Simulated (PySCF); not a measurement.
## Geometry relaxation of C$_{6}$H$_{18}$O$_{6}$STi$_{2}$ (part 1 of 4)

System: C$_{6}$H$_{18}$O$_{6}$STi$_{2}$ ([(OMe)3Ti]2S).
Method: PBE0-D3(BJ)/def2-SVP geometry optimisation, gas phase (PySCF 2.14.0).

The run did not end well. It belongs to a series of runs on one base structure; here: OMe, S.

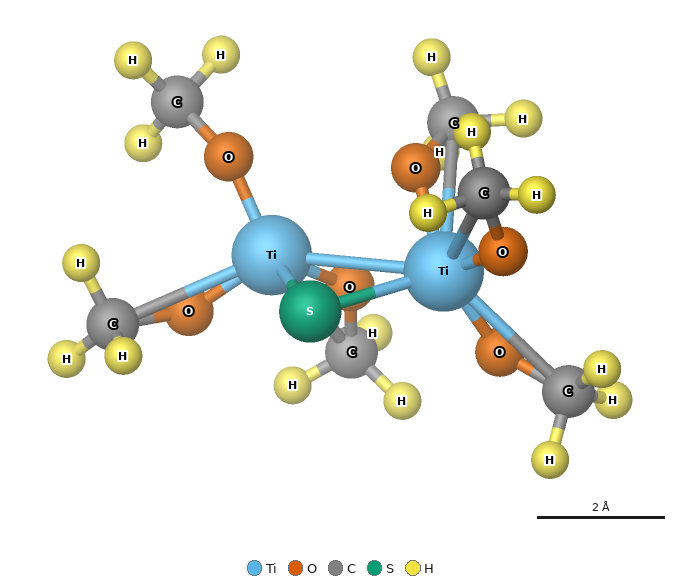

**Figure 1.** The structure as given in the input (ball-and-stick view, seen at a tilt). Sticks mark near contacts.

## Input file
```
{"job": {"xc": "PBE0", "basis": "def2-SVP", "d3": "d3bj", "grid": 1, "maxiter": 40, "shake": 0.03, "kind": "geom"}, "charge": 0, "multiplicity": 1}
Ti    -0.050500    -0.599820    -1.245290
O      0.984040     0.748450    -0.845590
C      2.262250     1.025640    -1.233090
O     -1.582540    -0.404610    -1.957310
C     -2.208560     0.052580    -3.172910
O      0.762900    -1.307170    -2.509850
C      0.538200    -2.579230    -3.065830
S      0.155640    -2.039430     0.483180
Ti     0.178690     0.037260     1.627640
O     -0.473860    -0.331760     3.160340
C     -1.733270    -0.916900     3.420130
O      1.741550     0.608110     2.051340
C      2.345840     0.733210     3.196590
O     -1.182990     0.840660     0.753450
C     -1.413100     2.163290     0.602560
H      2.397640     2.098930    -1.582860
H      2.980360     0.979700    -0.331860
H      2.629490     0.333770    -1.960200
H     -1.442230    -0.004000    -3.932500
H     -2.600280     1.140410    -3.013010
H     -3.120990    -0.526930    -3.469820
H     -0.521450    -2.694430    -3.415110
H      1.185180    -2.690490    -4.001420
H      0.690370    -3.352410    -2.340430
H     -1.833860    -0.948820     4.489660
H     -1.748140    -1.903950     3.020800
H     -2.523380    -0.389490     2.949730
H      1.778640     0.516400     4.108060
H      2.863480     1.694270     3.309680
H      3.231080     0.015130     3.189430
H     -1.380120     2.681440     1.597810
H     -0.648930     2.636580    -0.119460
H     -2.405440     2.371840     0.200420
```

The first line tells a small driver script what to run in PySCF; the rest is the geometry in Å.

Command:
```bash
OMP_NUM_THREADS=2 python <driver script> task.json out
```

## Log
```
step   0  E = -2786.10734326  max force = 0.084477
step   1  E = -2786.16117775  max force = 0.029744
step   2  E = -2786.16580875  max force = 0.010134
step   3  E = -2786.16838411  max force = 0.006171
step   4  E = -2786.16967304  max force = 0.009887
step   5  E = -2786.17173938  max force = 0.011084
step   6  E = -2786.17305788  max force = 0.007835
step   7  E = -2786.17416222  max force = 0.006236
step   8  E = -2786.17471681  max force = 0.004434
step   9  E = -2786.17534557  max force = 0.006249
step  10  E = -2786.17613349  max force = 0.007201
step  11  E = -2786.17673455  max force = 0.008436
step  12  E = -2786.17752783  max force = 0.004919
step  13  E = -2786.17825773  max force = 0.003243
step  14  E = -2786.17879186  max force = 0.003182
step  15  E = -2786.17905107  max force = 0.002258
step  16  E = -2786.17920281  max force = 0.001406
step  17  E = -2786.17930872  max force = 0.001234
step  18  E = -2786.17937834  max force = 0.001648
step  19  E = -2786.17947526  max force = 0.001917
step  20  E = -2786.17957539  max force = 0.002056
step  21  E = -2786.17972080  max force = 0.001804
step  22  E = -2786.17990397  max force = 0.002694
step  23  E = -2786.18012897  max force = 0.003077
step  24  E = -2786.18039127  max force = 0.003544
step  25  E = -2786.18062833  max force = 0.004107
step  26  E = -2786.18069747  max force = 0.003463
step  27  E = -2786.18099615  max force = 0.002793
step  28  E = -2786.18123764  max force = 0.002534
step  29  E = -2786.18156378  max force = 0.002464
step  30  E = -2786.18172670  max force = 0.002617
step  31  E = -2786.18194180  max force = 0.002544
step  32  E = -2786.18207935  max force = 0.002017
step  33  E = -2786.18230789  max force = 0.004841
step  34  E = -2786.18253634  max force = 0.002929
step  35  E = -2786.18273762  max force = 0.001024
step  36  E = -2786.18293653  max force = 0.001969
step  37  E = -2786.18303668  max force = 0.001635
step  38  E = -2786.18307408  max force = 0.001468
step  39  E = -2786.18310698  max force = 0.001744
step  40  E = -2786.18311326  max force = 0.001318
optimisation not converged
```

## Trajectory as extended XYZ (Å, eV, eV/Å), 25 of the 41 frames kept, from step=0 to step=40
```
33
Properties=species:S:1:pos:R:3:forces:R:3 step=0 energy=-75813.84241
Ti   -0.0505   -0.5998   -1.2453   -1.1766   0.1328   3.2014
O     0.9840    0.7484   -0.8456    0.4240   1.7784   0.7489
C     2.2622    1.0256   -1.2331    2.0421   2.1045   1.8882
O    -1.5825   -0.4046   -1.9573   -3.9325   0.8902  -2.5479
C    -2.2086    0.0526   -3.1729   -0.7091   1.0963   2.1549
O     0.7629   -1.3072   -2.5099    1.9755  -2.5758  -3.1292
C     0.5382   -2.5792   -3.0658   -0.1179   0.8480  -2.3132
S     0.1556   -2.0394    0.4832    0.0256   0.0507   0.9138
Ti    0.1787    0.0373    1.6276   -0.7307  -1.8715  -2.5557
O    -0.4739   -0.3318    3.1603   -1.1449  -0.4980   1.4062
C    -1.7333   -0.9169    3.4201    1.5994   0.2717   0.5521
O     1.7415    0.6081    2.0513   -0.6960   0.9615  -2.5832
C     2.3458    0.7332    3.1966    4.3440  -0.6712   2.7555
O    -1.1830    0.8407    0.7534    0.1300  -0.9312   0.0942
C    -1.4131    2.1633    0.6026    0.7949   2.1291  -0.4713
H     2.3976    2.0989   -1.5829   -0.4039  -0.9373  -0.0289
H     2.9804    0.9797   -0.3319   -0.9125  -0.1627  -0.9311
H     2.6295    0.3338   -1.9602    0.3573  -0.6855  -1.0017
H    -1.4422   -0.0040   -3.9325    0.2156   0.2036  -0.8571
H    -2.6003    1.1404   -3.0130    0.8445  -1.5441  -0.3894
H    -3.1210   -0.5269   -3.4698    0.6859  -0.0783   0.3716
H    -0.5214   -2.6944   -3.4151    0.4105   0.2724   0.1854
H     1.1852   -2.6905   -4.0014   -0.5136  -0.1373   1.1657
H     0.6904   -3.3524   -2.3404    0.5617  -0.7865   0.6603
H    -1.8339   -0.9488    4.4897   -0.4738  -0.0643   0.8872
H    -1.7481   -1.9040    3.0208    0.0316  -1.3555  -0.3983
H    -2.5234   -0.3895    2.9497   -1.1041   1.0419  -0.5425
H     1.7786    0.5164    4.1081   -0.5390  -0.0131   0.0999
H     2.8635    1.6943    3.3097   -0.2086   0.5644   0.1045
H     3.2311    0.0151    3.1894   -0.6178   0.3634   0.4206
H    -1.3801    2.6814    1.5978    0.1405   0.0429  -0.5049
H    -0.6489    2.6366   -0.1195   -0.8295  -0.3803   0.9340
H    -2.4054    2.3718    0.2004   -0.4728  -0.0593  -0.2899
33
Properties=species:S:1:pos:R:3:forces:R:3 step=2 energy=-75815.43334
Ti   -0.0685   -0.6035   -1.2679   -0.1596   0.1598  -0.3955
O     1.0212    0.7819   -0.8205   -0.2979  -0.1589  -0.0212
C     2.3379    1.0650   -1.1756    0.3531   0.0659   0.1100
O    -1.6828   -0.3415   -1.9903    0.2004   0.0688   0.0487
C    -2.3287    0.1170   -3.1282    0.0257  -0.1207   0.1390
O     0.7919   -1.4143   -2.5966   -0.1096  -0.1945   0.3421
C     0.5824   -2.6648   -3.1842   -0.1107   0.0989  -0.1317
S     0.1150   -2.0187    0.5333   -0.0254   0.0731  -0.0115
Ti    0.1727    0.0098    1.6309    0.0433  -0.3422   0.0291
O    -0.5388   -0.3928    3.2007   -0.2578  -0.1188  -0.1261
C    -1.7853   -0.9689    3.4972    0.2556   0.0227  -0.0428
O     1.7905    0.6123    2.0888   -0.3356   0.1997  -0.2009
C     2.4894    0.7451    3.2725    0.5211   0.0471   0.3542
O    -1.1589    0.8782    0.7312    0.4932   0.0719   0.3403
C    -1.3921    2.2307    0.5016   -0.2484   0.1093  -0.2383
H     2.4276    2.1035   -1.5359   -0.0873   0.0049  -0.1021
H     2.9903    0.9773   -0.2918   -0.0333  -0.0702   0.0709
H     2.7117    0.3744   -1.9536   -0.0684   0.0560   0.0031
H    -1.6697    0.0647   -4.0145   -0.0135   0.0008  -0.0322
H    -2.6569    1.1615   -3.0019   -0.0249   0.0896  -0.0111
H    -3.2243   -0.4959   -3.3259   -0.0328  -0.0016  -0.0496
H    -0.4626   -2.7601   -3.5316   -0.0105  -0.0328   0.0226
H     1.2315   -2.7843   -4.0651    0.1215  -0.0196   0.0013
H     0.7818   -3.4815   -2.4681    0.0686   0.0397  -0.0333
H    -1.9215   -1.0129    4.5905   -0.0510   0.0444  -0.0266
H    -1.8254   -1.9954    3.0891   -0.0469   0.0476   0.0475
H    -2.6016   -0.3827    3.0375   -0.0001  -0.0322   0.0863
H     1.8577    0.5496    4.1590   -0.0658   0.0305  -0.0642
H     2.9307    1.7557    3.3701   -0.1630   0.0067  -0.0494
H     3.3408    0.0410    3.3131   -0.0600  -0.0758  -0.0686
H    -1.3503    2.8167    1.4373   -0.0060  -0.0231   0.0237
H    -0.6524    2.6487   -0.2009    0.0737  -0.0132  -0.0331
H    -2.3976    2.3723    0.0641    0.0522  -0.0339   0.0192
33
Properties=species:S:1:pos:R:3:forces:R:3 step=3 energy=-75815.50342
Ti   -0.0771   -0.6064   -1.2728    0.0420   0.0021  -0.2784
O     1.0134    0.7651   -0.8047    0.0621  -0.0509  -0.1074
C     2.3458    1.0525   -1.1342   -0.1069  -0.0623  -0.0082
O    -1.6877   -0.3125   -1.9762    0.1274   0.0198   0.0469
C    -2.3614    0.1562   -3.0852   -0.0942   0.0528  -0.2270
O     0.7839   -1.4471   -2.5836   -0.1478  -0.0819   0.2883
C     0.6088   -2.6824   -3.2076    0.0277  -0.0133  -0.0300
S     0.0907   -2.0153    0.5335   -0.0154  -0.1251  -0.0805
Ti    0.1668   -0.0042    1.6312    0.0742  -0.1681   0.1969
O    -0.5607   -0.4114    3.1963   -0.0208  -0.0416  -0.1300
C    -1.7908   -0.9786    3.5316   -0.0308   0.0144  -0.0183
O     1.7799    0.6163    2.0843   -0.0148   0.1276   0.0759
C     2.5105    0.7586    3.2660   -0.2838   0.0667  -0.1052
O    -1.1273    0.8870    0.7228    0.2325   0.3173   0.2599
C    -1.3677    2.2324    0.4272   -0.0525  -0.2289  -0.1448
H     2.4198    2.0889   -1.5032    0.0324   0.0224   0.0331
H     2.9739    0.9425   -0.2362    0.0039   0.0320   0.0174
H     2.7158    0.3714   -1.9214    0.0053   0.0130   0.0400
H    -1.7422    0.0981   -4.0029    0.0145  -0.0189   0.0718
H    -2.6640    1.2121   -2.9582   -0.0270  -0.0230   0.0358
H    -3.2738   -0.4392   -3.2700   -0.0124   0.0249   0.0522
H    -0.4297   -2.7927   -3.5679    0.0090  -0.0484  -0.0175
H     1.2852   -2.7860   -4.0723    0.0258   0.0953  -0.0079
H     0.8258   -3.5089   -2.5074   -0.0190   0.0326  -0.0022
H    -1.9185   -1.0115    4.6268    0.0536   0.0423   0.0008
H    -1.8537   -2.0094    3.1387   -0.0243   0.0308   0.0157
H    -2.6198   -0.3916    3.0957   -0.0101  -0.0474   0.0301
H     1.8641    0.5708    4.1427    0.0608  -0.0171   0.0359
H     2.9074    1.7853    3.3430    0.0605  -0.0135   0.0029
H     3.3537    0.0503    3.2969    0.0525  -0.0221  -0.0445
H    -1.3288    2.8517    1.3398   -0.0260   0.0231   0.0085
H    -0.6165    2.6086   -0.2881   -0.0025   0.0198   0.0010
H    -2.3702    2.3376   -0.0203    0.0044   0.0257  -0.0112
33
Properties=species:S:1:pos:R:3:forces:R:3 step=5 energy=-75815.59472
Ti   -0.0861   -0.6237   -1.3044    0.1425  -0.1551   0.0765
O     1.0342    0.7017   -0.8004    0.3305   0.0671  -0.1881
C     2.3907    0.9781   -1.0484   -0.4174  -0.1106  -0.0733
O    -1.6813   -0.2290   -1.9829    0.0170   0.0466  -0.1006
C    -2.4582    0.2735   -3.0079   -0.1016   0.0495  -0.0381
O     0.7716   -1.5336   -2.5500   -0.1381  -0.0595  -0.1093
C     0.7199   -2.7316   -3.2572    0.1210  -0.1104   0.2776
S     0.0110   -2.0420    0.5031   -0.0083   0.0097  -0.0085
Ti    0.1409   -0.0336    1.6382   -0.1815  -0.0683  -0.0585
O    -0.6237   -0.4322    3.1826    0.1236  -0.0276  -0.0726
C    -1.8256   -0.9624    3.6274   -0.2238   0.0225   0.0766
O     1.7379    0.6284    2.0723    0.2763   0.0494   0.3417
C     2.5194    0.7942    3.2286   -0.5700  -0.0590  -0.4256
O    -1.0644    0.9299    0.7188   -0.0555   0.3008   0.1897
C    -1.3604    2.2132    0.2577    0.0379  -0.2774   0.0573
H     2.4887    2.0162   -1.4078    0.0812   0.0245   0.1010
H     2.9556    0.8431   -0.1134    0.0528   0.0803  -0.0129
H     2.7869    0.3044   -1.8261    0.0792  -0.0399   0.0228
H    -1.9472    0.1941   -3.9861    0.0078  -0.0021   0.0172
H    -2.7042    1.3398   -2.8406    0.0175  -0.0431   0.0060
H    -3.4126   -0.2790   -3.0843    0.0270   0.0016   0.0293
H    -0.2796   -2.8993   -3.6943    0.0228   0.0301  -0.0549
H     1.4760   -2.7589   -4.0566    0.0017   0.1756  -0.1235
H     0.9478   -3.5734   -2.5799   -0.0747  -0.0245   0.0238
H    -1.8807   -0.9466    4.7291    0.1030   0.0024   0.0252
H    -1.9454   -2.0048    3.2866    0.0403  -0.0301  -0.0155
H    -2.6852   -0.3833    3.2450    0.0123   0.0220  -0.0497
H     1.9084    0.6049    4.1289    0.0751  -0.0212   0.0630
H     2.8906    1.8303    3.2718    0.1509  -0.0046   0.0360
H     3.3646    0.0883    3.2160    0.0975   0.0595   0.0341
H    -1.3731    2.9322    1.0945   -0.0189   0.0330  -0.0091
H    -0.6060    2.5360   -0.4792   -0.0102   0.0315  -0.0022
H    -2.3548    2.2133   -0.2170   -0.0177   0.0273  -0.0354
33
Properties=species:S:1:pos:R:3:forces:R:3 step=7 energy=-75815.66065
Ti   -0.0738   -0.6461   -1.3579    0.2006  -0.0955   0.1193
O     1.0863    0.6379   -0.8501   -0.0364   0.0425  -0.1228
C     2.4465    0.8917   -1.0264   -0.0234   0.0197   0.0483
O    -1.6410   -0.1607   -2.0404    0.0247   0.0632  -0.0818
C    -2.5227    0.3622   -2.9682    0.0260  -0.0468   0.1646
O     0.7837   -1.5951   -2.5608   -0.1167  -0.1010  -0.2354
C     0.8384   -2.7685   -3.3031    0.0604  -0.1261   0.3207
S    -0.0769   -2.0493    0.4640    0.0037   0.0817   0.0308
Ti    0.0980   -0.0547    1.6397   -0.2560   0.1249  -0.1282
O    -0.6903   -0.4342    3.1671    0.0305  -0.1181   0.0330
C    -1.8734   -0.9163    3.7120    0.0262   0.0187   0.0019
O     1.6890    0.6218    2.0831    0.0524  -0.0803   0.0487
C     2.4961    0.7974    3.2001    0.0618  -0.0550  -0.0875
O    -1.0358    0.9891    0.7467   -0.0436  -0.0066   0.1599
C    -1.4081    2.2006    0.1944   -0.0017   0.0928  -0.0330
H     2.5960    1.9310   -1.3664   -0.0048  -0.0077  -0.0177
H     2.9667    0.7680   -0.0626    0.0026  -0.0081  -0.0026
H     2.8897    0.2064   -1.7690    0.0138  -0.0082  -0.0090
H    -2.1295    0.2633   -3.9951   -0.0142   0.0085  -0.0425
H    -2.7151    1.4328   -2.7723    0.0127   0.0123  -0.0261
H    -3.4920   -0.1641   -2.9169   -0.0039  -0.0109  -0.0286
H    -0.1125   -2.9624   -3.8280    0.0053   0.0526  -0.0451
H     1.6555   -2.7374   -4.0380    0.0472   0.1462  -0.1301
H     1.0410   -3.6215   -2.6314   -0.0514  -0.0248  -0.0028
H    -1.8316   -0.8648    4.8126   -0.0058   0.0024   0.0262
H    -2.0342   -1.9669    3.4157    0.0089  -0.0158  -0.0047
H    -2.7422   -0.3281    3.3676    0.0142   0.0284  -0.0087
H     1.9440    0.6034    4.1373   -0.0178   0.0092   0.0042
H     2.8928    1.8273    3.2326   -0.0252   0.0141   0.0112
H     3.3585    0.1077    3.1591   -0.0025   0.0176   0.0376
H    -1.4981    2.9779    0.9741    0.0044  -0.0130  -0.0020
H    -0.6627    2.5348   -0.5484    0.0036  -0.0048   0.0076
H    -2.3864    2.1052   -0.3069    0.0046  -0.0120  -0.0053
33
Properties=species:S:1:pos:R:3:forces:R:3 step=8 energy=-75815.67574
Ti   -0.0631   -0.6545   -1.3782    0.2167  -0.0914   0.0301
O     1.1002    0.6241   -0.8752   -0.1612   0.0379  -0.0831
C     2.4593    0.8745   -1.0325    0.1316   0.0619   0.0826
O    -1.6184   -0.1475   -2.0687    0.0427   0.0482  -0.0190
C    -2.5319    0.3744   -2.9632    0.0271  -0.0415   0.0950
O     0.7952   -1.6090   -2.5774   -0.1233  -0.0784  -0.1094
C     0.8697   -2.7793   -3.3189    0.0464  -0.0945   0.1604
S    -0.1062   -2.0425    0.4537    0.0013   0.0469   0.0117
Ti    0.0777   -0.0588    1.6407   -0.2210   0.2091  -0.0478
O    -0.7107   -0.4345    3.1674    0.0163  -0.1433   0.0484
C    -1.8883   -0.9002    3.7396    0.1069   0.0045  -0.0393
O     1.6739    0.6076    2.0878   -0.0520  -0.1318  -0.1118
C     2.4914    0.7798    3.1900    0.2280   0.0006   0.0954
O    -1.0360    1.0143    0.7660   -0.0218  -0.0435   0.1302
C    -1.4244    2.2138    0.2036   -0.0025   0.1319  -0.0741
H     2.6197    1.9126   -1.3721   -0.0246  -0.0149  -0.0506
H     2.9688    0.7603   -0.0611   -0.0220  -0.0319   0.0018
H     2.9187    0.1839   -1.7614   -0.0184   0.0064  -0.0120
H    -2.1806    0.2671   -4.0051   -0.0095   0.0026  -0.0215
H    -2.7088    1.4477   -2.7696    0.0012   0.0184  -0.0131
H    -3.5011   -0.1467   -2.8728   -0.0124  -0.0034  -0.0182
H    -0.0673   -2.9663   -3.8711    0.0008   0.0244  -0.0283
H     1.7000   -2.7343   -4.0408    0.0358   0.0867  -0.0690
H     1.0550   -3.6392   -2.6506   -0.0275  -0.0017  -0.0066
H    -1.8181   -0.8466    4.8388   -0.0350   0.0145   0.0185
H    -2.0628   -1.9513    3.4511   -0.0162   0.0053   0.0011
H    -2.7550   -0.3017    3.4078    0.0031   0.0111   0.0167
H     1.9548    0.5881    4.1374   -0.0311   0.0104  -0.0144
H     2.8978    1.8071    3.2217   -0.0678   0.0133  -0.0022
H     3.3567    0.0929    3.1446   -0.0327  -0.0133   0.0084
H    -1.5363    2.9953    0.9764    0.0045  -0.0184   0.0055
H    -0.6787    2.5581   -0.5345    0.0065  -0.0118   0.0078
H    -2.3954    2.0991   -0.3087    0.0100  -0.0145   0.0067
33
Properties=species:S:1:pos:R:3:forces:R:3 step=10 energy=-75815.71429
Ti   -0.0177   -0.6869   -1.4540    0.2427  -0.0969  -0.2416
O     1.1194    0.6023   -0.9629   -0.1934   0.0577   0.0047
C     2.4799    0.8642   -1.0499    0.2108   0.0823   0.0732
O    -1.5297   -0.1085   -2.1633    0.0453  -0.0194   0.1058
C    -2.5501    0.4096   -2.9254   -0.0720   0.0164  -0.1498
O     0.8451   -1.6654   -2.6408   -0.1218  -0.0844   0.1830
C     0.9666   -2.8424   -3.3623   -0.0805   0.0673  -0.1564
S    -0.2202   -2.0028    0.4156   -0.0320  -0.0422  -0.0471
Ti   -0.0120   -0.0600    1.6455   -0.0769   0.3703   0.1351
O    -0.7842   -0.4341    3.1809    0.0166  -0.1815   0.0343
C    -1.9395   -0.8455    3.8325    0.1390  -0.0457  -0.0912
O     1.6233    0.5259    2.0641   -0.1264  -0.1795  -0.2666
C     2.5071    0.6676    3.1110    0.2361   0.1169   0.3296
O    -1.0434    1.1200    0.8330   -0.0474  -0.0123   0.0448
C    -1.4544    2.3029    0.2516    0.0743   0.0005  -0.0690
H     2.6488    1.8935   -1.4118   -0.0195  -0.0140  -0.0450
H     2.9378    0.7823   -0.0498   -0.0352  -0.0306   0.0057
H     2.9909    0.1601   -1.7316   -0.0511   0.0128  -0.0052
H    -2.3613    0.2648   -4.0064    0.0190  -0.0107   0.0439
H    -2.6707    1.4943   -2.7522   -0.0079   0.0029   0.0308
H    -3.5090   -0.0843   -2.6867   -0.0008   0.0166   0.0297
H     0.0792   -3.0021   -4.0010   -0.0154  -0.0563   0.0446
H     1.8410   -2.7978   -4.0332    0.0838   0.0043   0.0629
H     1.0776   -3.7092   -2.6879    0.0206   0.0121  -0.0050
H    -1.7919   -0.8114    4.9249   -0.0255   0.0561   0.0217
H    -2.1807   -1.8872    3.5547   -0.0457   0.0385  -0.0092
H    -2.7940   -0.2002    3.5629   -0.0172  -0.0168   0.0424
H     2.0200    0.4945    4.0898   -0.0185  -0.0118  -0.0360
H     2.9411    1.6854    3.1285   -0.0525  -0.0111  -0.0291
H     3.3526   -0.0402    3.0291   -0.0491  -0.0420  -0.0609
H    -1.6213    3.0802    1.0176   -0.0044   0.0013   0.0068
H    -0.6948    2.6691   -0.4612    0.0034  -0.0057  -0.0013
H    -2.3999    2.1498   -0.2973    0.0018   0.0052   0.0147
```

Time and hardware: the PBE0-D3(BJ)/def2-SVP geometry optimisation behind this (33 atoms in its input) lasted 66 min of wall time on 2 threads of Intel Xeon Platinum 8259CL, with a peak memory of 4 GiB. The host was shared with other jobs, which can slow a run.
